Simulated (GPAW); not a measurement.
# Ballistic transport through a carbon nanotube (4, 4); one C replaced by P, cheap and dear

How well does a carbon nanotube (4, 4); one C replaced by P conduct at low bias, and how far do basis and functional move the answer?

Calculated with GPAW 26.7.0; GPAW LCAO, PAW setups; Landauer transmission from Green's functions with principal layers (ASE), zero bias.

**1. The starting structure**

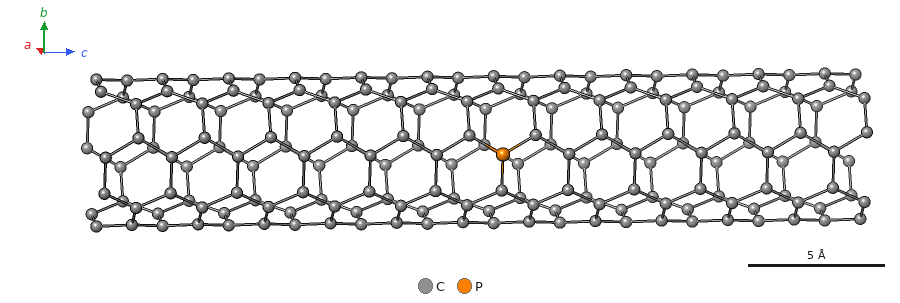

The cell as given, from the side, with the c axis across the page (carbon grey, phosphorus orange).

The cell holds 192 atoms: 191 C and 1 P. Cell: a = 13.424 Å, b = 13.424 Å, c = 29.514 Å, α = 90.0°, β = 90.0°, γ = 90.0°. Regions: left lead, 80 atoms (80 C); channel, 32 atoms (31 C and 1 P); right lead, 80 atoms (80 C). Vacuum lies along a and b. The structure is stacked along c, and the current runs across the ab planes.

**2. GPAW, szp**

The second zeta is dropped, the polarisation orbitals stay.

File run.py:

```python
import json
import numpy as np
from ase import Atoms
from ase.transport.calculators import TransportCalculator
from gpaw import GPAW, FermiDirac
from gpaw.lcao.tools import get_lcao_hamiltonian
from scipy.linalg import eigh

# The junction with lead layers at both ends, along the third cell vector
device = Atoms(
    ['C', 'C', 'C', 'C', 'C', 'C', 'C', 'C', 'C', 'C', 'C', 'C', 'C', 'C', 'C', 'C', 'C', 'C', 'C', 'C', 'C', 'C', 'C', 'C', 'C', 'C', 'C', 'C', 'C', 'C', 'C', 'C', 'C', 'C', 'C', 'C', 'C', 'C', 'C', 'C', 'C', 'C', 'C', 'C', 'C', 'C', 'C', 'C', 'C', 'C', 'C', 'C', 'C', 'C', 'C', 'C', 'C', 'C', 'C', 'C', 'C', 'C', 'C', 'C', 'C', 'C', 'C', 'C', 'C', 'C', 'C', 'C', 'C', 'C', 'C', 'C', 'C', 'C', 'C', 'C', 'C', 'C', 'C', 'C', 'C', 'C', 'C', 'C', 'C', 'C', 'C', 'C', 'C', 'C', 'C', 'C', 'P', 'C', 'C', 'C', 'C', 'C', 'C', 'C', 'C', 'C', 'C', 'C', 'C', 'C', 'C', 'C', 'C', 'C', 'C', 'C', 'C', 'C', 'C', 'C', 'C', 'C', 'C', 'C', 'C', 'C', 'C', 'C', 'C', 'C', 'C', 'C', 'C', 'C', 'C', 'C', 'C', 'C', 'C', 'C', 'C', 'C', 'C', 'C', 'C', 'C', 'C', 'C', 'C', 'C', 'C', 'C', 'C', 'C', 'C', 'C', 'C', 'C', 'C', 'C', 'C', 'C', 'C', 'C', 'C', 'C', 'C', 'C', 'C', 'C', 'C', 'C', 'C', 'C', 'C', 'C', 'C', 'C', 'C', 'C', 'C', 'C', 'C', 'C', 'C', 'C', 'C', 'C', 'C', 'C', 'C', 'C'],
    positions=[
        [4.00000, 6.71200, 0.61488],
        [4.36334, 5.35600, 0.61488],
        [5.35600, 9.06066, 0.61488],
        [6.71200, 9.42400, 0.61488],
        [6.71200, 4.00000, 0.61488],
        [8.06800, 4.36334, 0.61488],
        [9.06066, 8.06800, 0.61488],
        [9.42400, 6.71200, 0.61488],
        [4.09241, 7.41392, 1.84463],
        [4.79433, 8.62967, 1.84463],
        [4.79433, 4.79433, 1.84463],
        [6.01008, 4.09241, 1.84463],
        [7.41392, 9.33159, 1.84463],
        [8.62967, 8.62967, 1.84463],
        [8.62967, 4.79433, 1.84463],
        [9.33159, 6.01008, 1.84463],
        [4.00000, 6.71200, 3.07439],
        [4.36334, 5.35600, 3.07439],
        [5.35600, 9.06066, 3.07439],
        [6.71200, 9.42400, 3.07439],
        [6.71200, 4.00000, 3.07439],
        [8.06800, 4.36334, 3.07439],
        [9.06066, 8.06800, 3.07439],
        [9.42400, 6.71200, 3.07439],
        [4.09241, 7.41392, 4.30415],
        [4.79433, 8.62967, 4.30415],
        [4.79433, 4.79433, 4.30415],
        [6.01008, 4.09241, 4.30415],
        [7.41392, 9.33159, 4.30415],
        [8.62967, 8.62967, 4.30415],
[... 156 atom lines left out ...]
        [4.79433, 4.79433, 28.89927],
        [6.01008, 4.09241, 28.89927],
        [7.41392, 9.33159, 28.89927],
        [8.62967, 8.62967, 28.89927],
        [8.62967, 4.79433, 28.89927],
        [9.33159, 6.01008, 28.89927]],
    cell=[[13.424, 0.0, 0.0], [0.0, 13.424, 0.0], [0.0, 0.0, 29.51415]],
    pbc=True)

# One principal layer of the lead: the first 48 atoms of the device
lead = Atoms(
    ['C', 'C', 'C', 'C', 'C', 'C', 'C', 'C', 'C', 'C', 'C', 'C', 'C', 'C', 'C', 'C', 'C', 'C', 'C', 'C', 'C', 'C', 'C', 'C', 'C', 'C', 'C', 'C', 'C', 'C', 'C', 'C', 'C', 'C', 'C', 'C', 'C', 'C', 'C', 'C', 'C', 'C', 'C', 'C', 'C', 'C', 'C', 'C'],
    positions=[
        [4.00000, 6.71200, 0.61488],
        [4.36334, 5.35600, 0.61488],
        [5.35600, 9.06066, 0.61488],
        [6.71200, 9.42400, 0.61488],
        [6.71200, 4.00000, 0.61488],
        [8.06800, 4.36334, 0.61488],
        [9.06066, 8.06800, 0.61488],
        [9.42400, 6.71200, 0.61488],
        [4.09241, 7.41392, 1.84463],
        [4.79433, 8.62967, 1.84463],
        [4.79433, 4.79433, 1.84463],
        [6.01008, 4.09241, 1.84463],
        [7.41392, 9.33159, 1.84463],
        [8.62967, 8.62967, 1.84463],
        [8.62967, 4.79433, 1.84463],
        [9.33159, 6.01008, 1.84463],
        [4.00000, 6.71200, 3.07439],
        [4.36334, 5.35600, 3.07439],
        [5.35600, 9.06066, 3.07439],
        [6.71200, 9.42400, 3.07439],
        [6.71200, 4.00000, 3.07439],
        [8.06800, 4.36334, 3.07439],
        [9.06066, 8.06800, 3.07439],
        [9.42400, 6.71200, 3.07439],
        [4.09241, 7.41392, 4.30415],
        [4.79433, 8.62967, 4.30415],
        [4.79433, 4.79433, 4.30415],
        [6.01008, 4.09241, 4.30415],
        [7.41392, 9.33159, 4.30415],
        [8.62967, 8.62967, 4.30415],
        [8.62967, 4.79433, 4.30415],
        [9.33159, 6.01008, 4.30415],
        [4.00000, 6.71200, 5.53390],
        [4.36334, 5.35600, 5.53390],
        [5.35600, 9.06066, 5.53390],
        [6.71200, 9.42400, 5.53390],
        [6.71200, 4.00000, 5.53390],
        [8.06800, 4.36334, 5.53390],
        [9.06066, 8.06800, 5.53390],
        [9.42400, 6.71200, 5.53390],
        [4.09241, 7.41392, 6.76366],
        [4.79433, 8.62967, 6.76366],
        [4.79433, 4.79433, 6.76366],
        [6.01008, 4.09241, 6.76366],
        [7.41392, 9.33159, 6.76366],
        [8.62967, 8.62967, 6.76366],
        [8.62967, 4.79433, 6.76366],
        [9.33159, 6.01008, 6.76366]],
    cell=[[13.424, 0.0, 0.0], [0.0, 13.424, 0.0], [0.0, 0.0, 7.37854]],
    pbc=True)

settings = dict(mode='lcao', basis='szp(dzp)', xc='PBE', h=0.2,
                occupations=FermiDirac(0.1), maxiter=250,
                mixer=dict(beta=0.1, nmaxold=8, weight=100.0),
                convergence=dict(density=0.0001))
energies = np.arange(-2, 2 + 1e-9, 0.05)
eta = 0.0001
n1, n2 = 1, 1
# k and -k transmit alike, so half of the mesh across the current serves
mesh = [(i, j) for i in range(n1) for j in range(n2) if (i, j) <= (-i % n1, -j % n2)]
weights = np.array([1 if (i, j) == (-i % n1, -j % n2) else 2 for i, j in mesh]) / (n1 * n2)

# [... helper functions left out ...]
fermi_lead = ground_state(lead, (1, 1, 15), 'lead.txt')
fermi_device = ground_state(device, (1, 1, 3), 'device.txt')
# [... loop over the mesh left out, but for ...]
        # Shift the lead onto the potential of the device's first layer
        shift = ((H[:, 0, 0] - H0[:, 0, 0]) / S0[0, 0]).real.mean()
# [...]
kT = 8.617333e-5 * 500
bias = [0.1, 0.2, 0.5, 1.0, 1.5, 2.0]
# [... integrals and printing left out ...]
```

Started as:

```
OMP_NUM_THREADS=1 OPENBLAS_NUM_THREADS=1 python run.py
```

Log:

```text
basis functions: device 1728, principal layer 432
Fermi level: lead -2.5655 eV, device -2.4397 eV; lead shifted by -0.0095 eV
largest coupling past the next layer 4.46e-15 eV, largest misfit of the first layer 0.027 eV
  E-E_F (eV)   T (one spin)  [channel counts left out]
    -2.000    3.3211e+00
    -1.950    2.9125e+00
    -1.900    2.4146e+00
    -1.850    2.4088e+00
    -1.800    1.4837e+00
    -1.750    9.9825e-01
    -1.700    9.9797e-01
    -1.650    1.9120e+00
    -1.600    1.9337e+00
    -1.550    1.9399e+00
    -1.500    1.9454e+00
    -1.450    1.9513e+00
    -1.400    1.9568e+00
    -1.350    1.9615e+00
    -1.300    1.9651e+00
    -1.250    1.9677e+00
[...]
1.650    6.5345e+00
     1.700    6.5524e+00
     1.750    6.5667e+00
     1.800    6.5783e+00
     1.850    6.5951e+00
     1.900    6.5935e+00
     1.950    6.5991e+00
     2.000    6.6030e+00
conductance at 500 K: 1.9266 G0 a cell; thermopower 1.027 uV/K
current from the zero-bias T(E) at 0.1 V: 14.925 uA
current from the zero-bias T(E) at 0.2 V: 29.839 uA
current from the zero-bias T(E) at 0.5 V: 74.358 uA
current from the zero-bias T(E) at 1.0 V: 145.38 uA
current from the zero-bias T(E) at 1.5 V: 206.47 uA
current from the zero-bias T(E) at 2.0 V: 276.8 uA
```

Elapsed: 43 min, on 1 thread of Arm Neoverse V1, shared host; peak memory 3.5 GiB.

Numbers from this step:

* conductance: 1.927 G₀
* largest coupling past the next principal layer: 4.46e-15 eV
* largest misfit of the first principal layer: 0.02741 eV
* shift that aligns the lead: -0.009501 eV
* basis functions of the junction: 1728
* basis functions of a principal layer: 432
* transmission at the Fermi level (one spin): 1.929

One spin. Transmission, zone mean against energy, zero at the Fermi level:

| energy (eV) | transmission, zone mean |
| --- | --- |
| -2.000 | 3.32 |
| -1.800 | 1.48 |
| -1.600 | 1.93 |
| -1.400 | 1.96 |
| -1.200 | 1.97 |
| -1.000 | 1.97 |
| -0.800 | 1.97 |
| -0.600 | 1.97 |
| -0.400 | 1.96 |
| -0.200 | 1.95 |
| 0.000 | 1.93 |
| 0.200 | 1.88 |
| 0.400 | 1.75 |
| 0.600 | 0.712 |
| 0.800 | 1.12 |
| 1.000 | 1.87 |
| 1.200 | 5.07 |
| 1.400 | 6.35 |
| 1.600 | 6.51 |
| 1.800 | 6.58 |
| 2.000 | 6.60 |

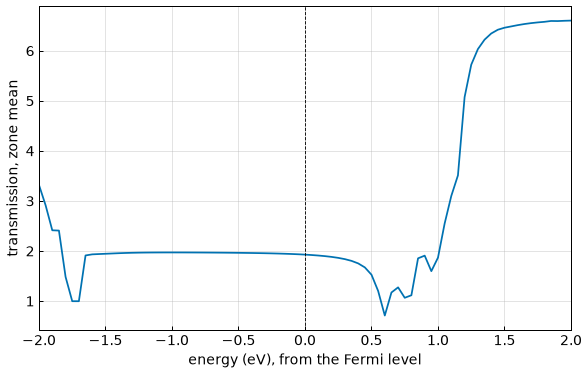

Transmission, zone mean, plotted against energy.

Not self-consistent under bias; the bias window is split evenly. Table of current through one cell, from the zero-bias transmission by bias:

| bias (V) | current through one cell, from the zero-bias transmission (μA) |
| --- | --- |
| 0.100 | 14.9 |
| 0.200 | 29.8 |
| 0.500 | 74.4 |
| 1.000 | 145 |
| 1.500 | 206 |
| 2.000 | 277 |

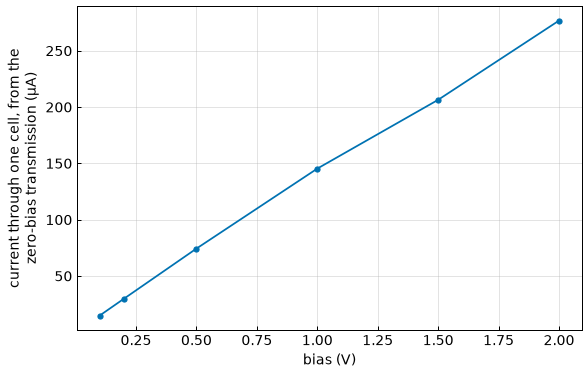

Current through one cell, from the zero-bias transmission, plotted against bias.

The transmission of the three most open eigenchannels by energy, zero at the Fermi level:

| energy (eV) | channel 1 | channel 2 | channel 3 |
| --- | --- | --- | --- |
| -2.000 | 0.999 | 0.757 | 0.721 |
| -1.800 | 0.999 | 0.185 | 0.131 |
| -1.600 | 0.997 | 0.937 | 3.3e-11 |
| -1.400 | 0.995 | 0.962 | 0 |
| -1.200 | 0.993 | 0.977 | 0 |
| -1.000 | 0.990 | 0.982 | 0 |
| -0.800 | 0.987 | 0.984 | 0 |
| -0.600 | 0.984 | 0.983 | 0 |
| -0.400 | 0.982 | 0.979 | 0 |
| -0.200 | 0.977 | 0.972 | 0 |
| 0.000 | 0.967 | 0.961 | 0 |
| 0.200 | 0.945 | 0.938 | 0 |
| 0.400 | 0.891 | 0.862 | 2.8e-12 |
| 0.600 | 0.712 | 5.8e-5 | 6.4e-6 |
| 0.800 | 0.996 | 0.120 | 3.8e-8 |
| 1.000 | 0.974 | 0.825 | 0.0515 |
| 1.200 | 0.998 | 0.968 | 0.957 |
| 1.400 | 0.998 | 0.994 | 0.993 |
| 1.600 | 0.998 | 0.997 | 0.997 |
| 1.800 | 0.998 | 0.998 | 0.997 |
| 2.000 | 0.999 | 0.998 | 0.997 |

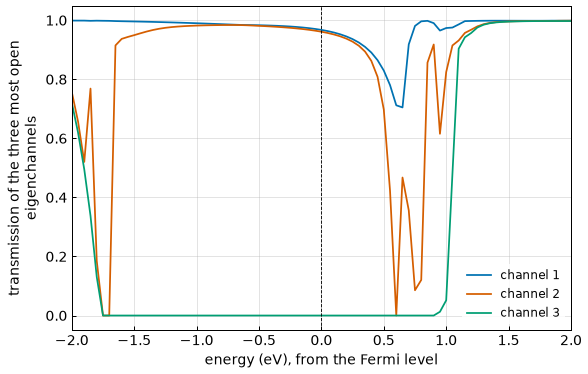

Transmission of the three most open eigenchannels, plotted against energy.

Couplings past the next layer reach 4.5e-15 eV, small enough to drop; the matrix elements of the cell's first layer differ from the bulk lead's by up to 0.027 eV. That layer keeps its own values in the calculation, and only beyond it is the lead taken as perfect.

**3. GPAW, sz, basis sz(dzp)**

One function for each valence shell of the setup, as for a first survey of a large system.

Edit run.py of step 2 so:

```diff
@@ -107,3 +107,3 @@
 
-settings = dict(mode='lcao', basis='szp(dzp)', xc='PBE', h=0.2,
+settings = dict(mode='lcao', basis='sz(dzp)', xc='PBE', h=0.2,
                 occupations=FermiDirac(0.1), maxiter=250,
```

Log:

```text
basis functions: device 768, principal layer 192
Fermi level: lead -3.4172 eV, device -3.2821 eV; lead shifted by -0.0111 eV
largest coupling past the next layer 3.36e-15 eV, largest misfit of the first layer 0.031 eV
  E-E_F (eV)   T (one spin)  [channel counts left out]
    -2.000    2.6043e+00
    -1.950    2.7463e+00
    -1.900    2.0081e+00
    -1.850    1.4538e+00
    -1.800    9.9873e-01
    -1.750    1.8737e+00
    -1.700    1.9227e+00
    -1.650    1.9325e+00
    -1.600    1.9394e+00
    -1.550    1.9462e+00
    -1.500    1.9529e+00
    -1.450    1.9588e+00
    -1.400    1.9639e+00
    -1.350    1.9680e+00
    -1.300    1.9712e+00
    -1.250    1.9737e+00
[...]
1.650    6.2934e+00
     1.700    6.3968e+00
     1.750    6.4791e+00
     1.800    6.5426e+00
     1.850    6.5925e+00
     1.900    6.6325e+00
     1.950    6.6650e+00
     2.000    6.6918e+00
conductance at 500 K: 1.9676 G0 a cell; thermopower 0.3187 uV/K
current from the zero-bias T(E) at 0.1 V: 15.244 uA
current from the zero-bias T(E) at 0.2 V: 30.486 uA
current from the zero-bias T(E) at 0.5 V: 76.161 uA
current from the zero-bias T(E) at 1.0 V: 151.87 uA
current from the zero-bias T(E) at 1.5 V: 226.01 uA
current from the zero-bias T(E) at 2.0 V: 291.02 uA
```

Run time: 6.5 min. Hardware: 1 thread; peak memory 2.3 GiB.

This step gave:

```
conductance                                    : 1.968 G₀
largest coupling past the next principal layer : 3.36e-15 eV
largest misfit of the first principal layer    : 0.03109 eV
shift that aligns the lead                     : -0.01110 eV
basis functions of the junction                : 768
basis functions of a principal layer           : 192
transmission at the Fermi level (one spin)     : 1.968
```

One spin. Table of transmission, zone mean by energy, zero at the Fermi level:

| energy (eV) | transmission, zone mean |
| --- | --- |
| -2.000 | 2.60 |
| -1.800 | 0.999 |
| -1.600 | 1.94 |
| -1.400 | 1.96 |
| -1.200 | 1.98 |
| -1.000 | 1.98 |
| -0.800 | 1.98 |
| -0.750 | 1.98 |
| -0.600 | 1.98 |
| -0.400 | 1.98 |
| -0.200 | 1.98 |
| 0.000 | 1.97 |
| 0.200 | 1.95 |
| 0.400 | 1.93 |
| 0.600 | 1.88 |
| 0.800 | 1.72 |
| 1.000 | 0.450 |
| 1.200 | 1.28 |
| 1.400 | 3.51 |
| 1.600 | 6.15 |
| 1.800 | 6.54 |
| 2.000 | 6.69 |

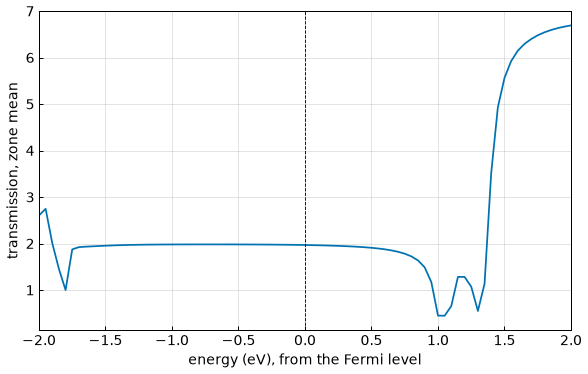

Transmission, zone mean against energy.

Not self-consistent under bias; the bias window is split evenly. The current through one cell, from the zero-bias transmission by bias:

| bias (V) | current through one cell, from the zero-bias transmission (μA) |
| --- | --- |
| 0.100 | 15.2 |
| 0.200 | 30.5 |
| 0.500 | 76.2 |
| 1.000 | 152 |
| 1.500 | 226 |
| 2.000 | 291 |

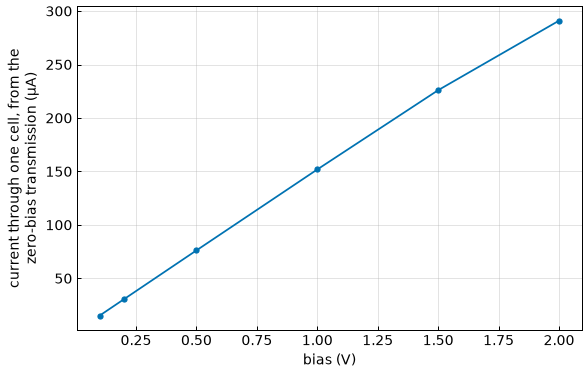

Current through one cell, from the zero-bias transmission, plotted against bias.

The transmission of the three most open eigenchannels by energy, zero at the Fermi level:

| energy (eV) | channel 1 | channel 2 | channel 3 |
| --- | --- | --- | --- |
| -2.000 | 0.999 | 0.651 | 0.440 |
| -1.500 | 0.998 | 0.955 | 1.2e-12 |
| -1.000 | 0.997 | 0.983 | 0 |
| -0.500 | 0.994 | 0.986 | 0 |
| 0.000 | 0.990 | 0.979 | 0 |
| 0.500 | 0.976 | 0.932 | 0 |
| 1.000 | 0.377 | 0.0734 | 4.4e-9 |
| 1.500 | 0.999 | 0.949 | 0.948 |
| 2.000 | 0.999 | 0.998 | 0.998 |

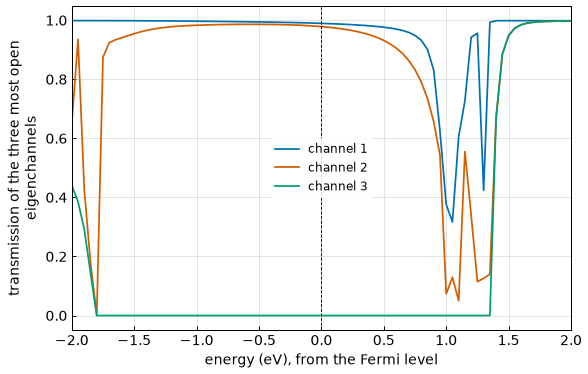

Transmission of the three most open eigenchannels against energy.

The transmission at the Fermi level comes to 1.97. The current reaches 291 μA at 2 V, close to what the ratio of current to bias at 0.1 V would give.

**4. LDA in the szp basis: xc = "LDA"**

Back in the szp basis, the functional changes from PBE to LDA, to set the spread between functionals beside that between bases.

Edit run.py of step 3 so:

```diff
@@ -107,3 +107,3 @@
 
-settings = dict(mode='lcao', basis='sz(dzp)', xc='PBE', h=0.2,
+settings = dict(mode='lcao', basis='szp(dzp)', xc='LDA', h=0.2,
                 occupations=FermiDirac(0.1), maxiter=250,
```

Log:

```text
basis functions: device 1728, principal layer 432
Fermi level: lead -2.7944 eV, device -2.6688 eV; lead shifted by -0.0107 eV
largest coupling past the next layer 3.45e-15 eV, largest misfit of the first layer 0.033 eV
  E-E_F (eV)   T (one spin)  [channel counts left out]
    -2.000    3.4726e+00
    -1.950    3.0997e+00
    -1.900    2.6384e+00
[...]
1.950    6.6039e+00
     2.000    6.6077e+00
conductance at 500 K: 1.9296 G0 a cell; thermopower 0.9977 uV/K
current from the zero-bias T(E) at 0.1 V: 14.948 uA
current from the zero-bias T(E) at 0.2 V: 29.886 uA
current from the zero-bias T(E) at 0.5 V: 74.492 uA
current from the zero-bias T(E) at 1.0 V: 145.89 uA
current from the zero-bias T(E) at 1.5 V: 206.88 uA
current from the zero-bias T(E) at 2.0 V: 276.03 uA
```

It took 41 min on 1 thread; peak memory 3.5 GiB.

Numbers from this step:

```
conductance                                    : 1.930 G₀
largest coupling past the next principal layer : 3.45e-15 eV
largest misfit of the first principal layer    : 0.03252 eV
shift that aligns the lead                     : -0.01072 eV
basis functions of the junction                : 1728
basis functions of a principal layer           : 432
transmission at the Fermi level (one spin)     : 1.930
```

The conductance equals that of the szp run to 0.2 %.

**5. Cost and result by level**

Times are for 1 thread of Arm Neoverse V1, shared host. Results by setting:

| no. | run | conductance (G₀) | time | memory (GiB) |
| --- | --- | --- | --- | --- |
| 1 | szp | 1.927 | 43 min | 3.5 |
| 2 | sz | 1.968 | 6.5 min | 2.3 |
| 3 | szp LDA | 1.930 | 41 min | 3.5 |

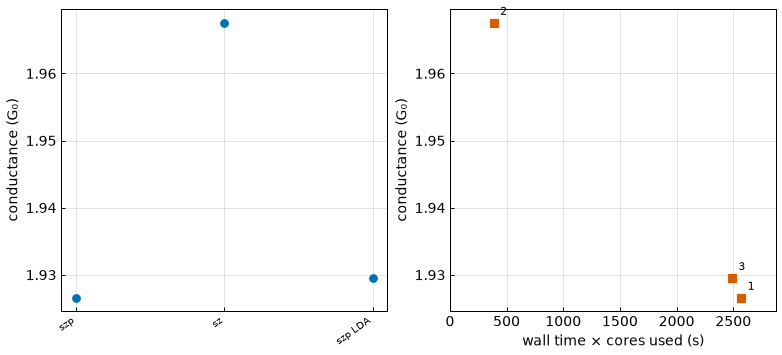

The series as plots; the last panel sets the first result against cost, with the runs numbered as in the table.

(Continued in part 2 of 2.)

[Logs are printed without paths, hosts, clocks, repeated set-up lines and the standing remarks that a program may print on its own settings, such as how far it seeks lower states.]

[Hosts, paths, dates, database ids (printed as entryN), source tags and the programs' standing remarks are cut or masked in the printed files.]
